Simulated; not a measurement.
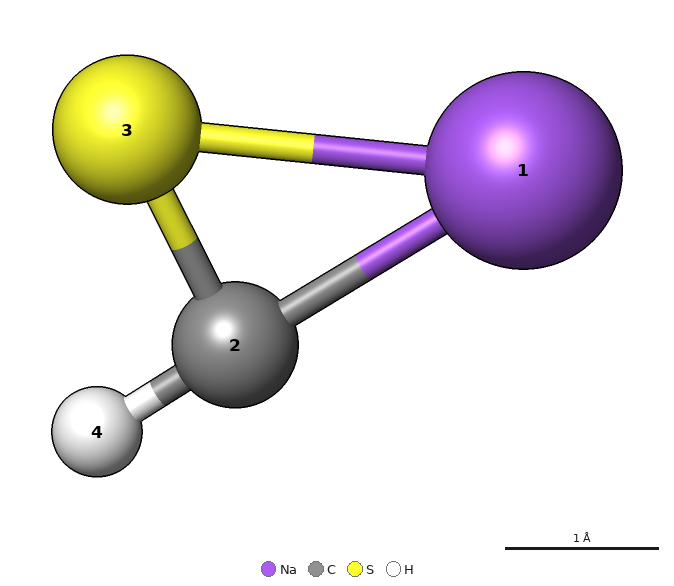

The picture comes from a calculation with the program.

Geometry: moved along internal coordinates away from the minimum.

What are the angles C2–Na1–S3, Na1–C2–S3, Na1–C2–H4, S3–C2–H4, Na1–S3–C2?

```csv
angle,degrees
C2–Na1–S3,39.0
Na1–C2–S3,81.7
Na1–C2–H4,179.0
S3–C2–H4,99.3
Na1–S3–C2,59.3
```

Time and hardware: the run behind this (4 atoms in its input) took 1.8 s of wall time on 2 threads (processor not recorded). The program was a development build.
